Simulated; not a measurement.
A series of calculations on InHCl3

### Relaxation

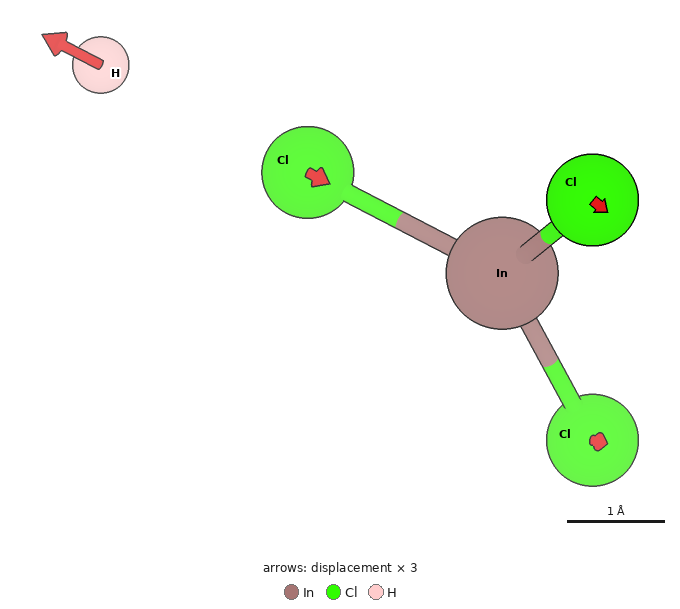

A relaxation of InHCl$_{3}$ (multiplicity 2). The starting structure is drawn; red arrows show the displacements, 3 times their true length. The two geometries are superimposed by the best rigid fit.

A ball-and-stick model, seen from a free direction.

The run was meant to prepare an end point of a later path (reaction) calculation, from a guessed geometry; whether the relaxed structure still is that end point isn't judged here.

All numbers below come from an electronic-structure code, UKS B3LYP-D4/def2-SVP.

The input:
```yaml
crystal:
  periodic: [false, false, false]
  atoms:
    - { symbol: In, position_ang: [0.0, 0.0, -0.108732] }
    - { symbol: Cl, position_ang: [0.0, 0.0, 2.304899] }
    - { symbol: Cl, position_ang: [2.051228, 0.0, -1.231182] }
    - { symbol: Cl, position_ang: [-2.051228, 0.0, -1.231182] }
    - { symbol: H, position_ang: [0.0, 0.0, 4.876197] }
magnetization:
  spin_polarized: true
  initial_magnetization: 1
basis:
  gaussian: { orbitals: def2-SVP }
hamiltonian:
  xc: b3lyp
  dispersion: d4
relax:
  f_tol: 0.03
  max_steps: 50
```

Launched with:
```bash
dft run input.yaml --threads 2 --pin off --max-ram 3072MiB --backend cpu --events-out ev --progress --plain --runs-dir out
```

> Atoms of which element are displaced furthest, and by how much?

Hydrogen: up to 0.25 Å, against 0.10 Å for chlorine.

> What did the optimiser do to the structure, and how much energy did it gain?

The largest move after the best rigid fit is that of H5, 0.25 Å. By element the largest moves are H 0.25 Å, Cl 0.10 Å, In 0.02 Å. Among the contacts that change: In1–Cl2 2.414 → 2.339 Å. Bond angles that change, for instance: Cl3–In1–Cl4 122.6° → 120.1°. Over 5 geometry steps the energy falls by 3.99 kJ/mol. The largest force component goes from 0.85 to 0.0026 eV/Å.

Limits of the set-up: the start holds two separate molecules, 2.6 Å apart at their closest, whose relative position is a soft coordinate.

### Relaxation

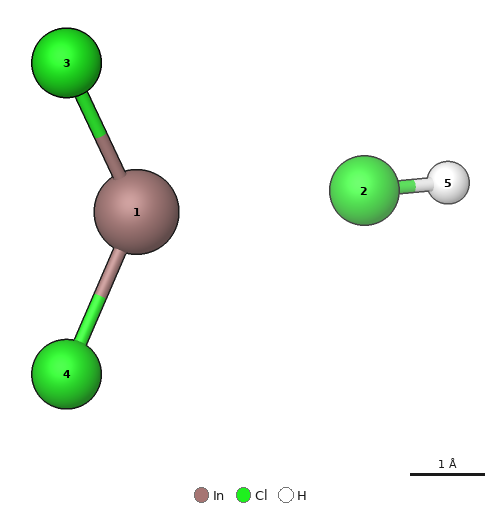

This is the input geometry for a relaxation of InHCl$_{3}$ (multiplicity 2). A ball-and-stick model, seen at a tilt.

The run was meant to prepare an end point of a later path (reaction) calculation, from a guessed geometry; whether the relaxed structure still is that end point isn't judged here.

All numbers below come from UKS B3LYP-D4/def2-SVP.

Input file:
```yaml
crystal:
  periodic: [false, false, false]
  atoms:
    - { symbol: In, position_ang: [0.0, 0.0, -0.352378] }
    - { symbol: Cl, position_ang: [0.0, 0.0, 3.284385] }
    - { symbol: Cl, position_ang: [2.152239, 0.0, -1.469913] }
    - { symbol: Cl, position_ang: [-2.152239, 0.0, -1.469913] }
    - { symbol: H, position_ang: [0.0, 0.0, 4.61782] }
magnetization:
  spin_polarized: true
  initial_magnetization: 1
basis:
  gaussian: { orbitals: def2-SVP }
hamiltonian:
  xc: b3lyp
  dispersion: d4
relax:
  f_tol: 0.03
  max_steps: 50
```

Launched with:
```bash
dft run input.yaml --threads 2 --pin off --max-ram 3072MiB --backend cpu --events-out ev --progress --plain --runs-dir out
```

> Where does the relaxation end?

The largest move after the best rigid fit is that of In1, 0.089 Å. By element the largest moves are In 0.089 Å, Cl 0.076 Å, H 0.048 Å. Some distances before and after: In1–Cl2 3.637 → 3.541 Å, Cl2–H5 1.333 → 1.293 Å, In1–Cl3 2.425 → 2.411 Å. Bond angles that change, for instance: Cl3–In1–Cl4 125.1° → 119.1°. The energy falls by 0.036 eV in 4 geometry steps. The largest force component goes from 1.1 to 0.012 eV/Å. Cost: 19 s on 2 threads of Arm Neoverse V1, on a shared host, peak memory 0.28 GiB.

History of the run:

| step | E − E(0), eV | largest force component, eV/Å |
| --- | --- | --- |
| 0 | 0.0000 | 1.1294 |
| 1 | -0.0222 | 0.4541 |
| 2 | -0.0346 | 0.1894 |
| 3 | -0.0358 | 0.0381 |
| 4 | -0.0359 | 0.0123 |

The structure at the end:

```xyz
5

In    0.0000    0.0000   -0.2639
Cl    0.0000    0.0000    3.2770
Cl    2.0781    0.0000   -1.4865
Cl   -2.0781    0.0000   -1.4865
H     0.0000    0.0000    4.5698
```

The end point in the same view:

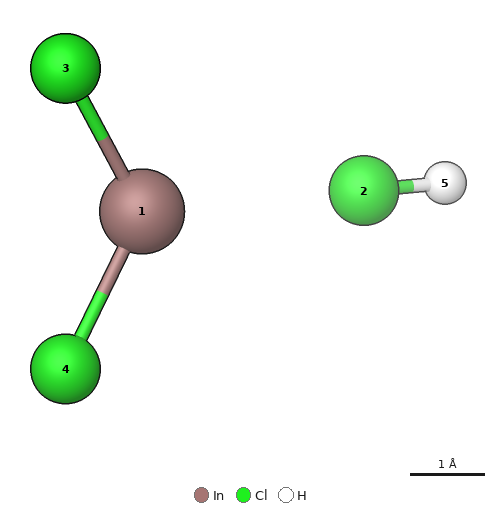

Limits of the set-up: the start holds two separate molecules, 3.6 Å apart at their closest, whose relative position is a soft coordinate.

### Path

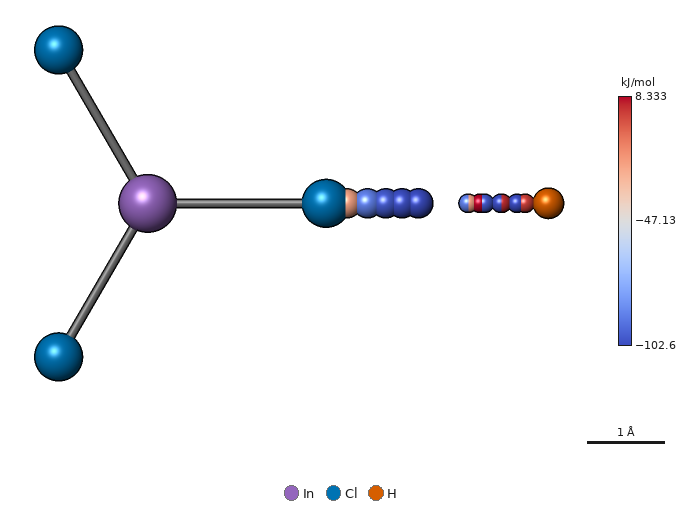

NEB run on InHCl₃ (multiplicity 2), made up at the start of InCl3 and H. Images are numbered from 0 (start) to 8 (end). The start is drawn whole; smaller spheres mark the moving atoms (Cl, H) in the later images, joined by lines and coloured by the energy of the image relative to the start. The picture is a ball-and-stick view, seen face on.

Level of theory: UKS B3LYP-D4/def2-SVP. Set-up: 7 movable images; climbing image; force threshold 0.05 eV/Å; iteration limit 60; starting path through a guess of the saddle point.

What moves, how far, and at what cost in energy?

Breaking: Cl–In (2.34 → 3.54 Å). Forming: Cl–H (2.92 → 1.29 Å). Forward barrier 8.3 kJ/mol, backward barrier 110.9 kJ/mol, with image 3 at the top; the reaction energy is −102.6 kJ/mol. The band converged in 6 iterations. The largest component of the band force went from 3.7 to 0.0094 eV/Å. The climbing image converged on the top of the path. Its vibrational analysis gives one imaginary mode (627i cm⁻¹), as a transition state must have.

Limits of the set-up: the start holds two separate molecules, 2.9 Å apart at their closest, whose relative position is a soft coordinate.

Cost: 2.7 min on 2 threads of Arm Neoverse V1, with other jobs on the host, peak memory 0.29 GiB.
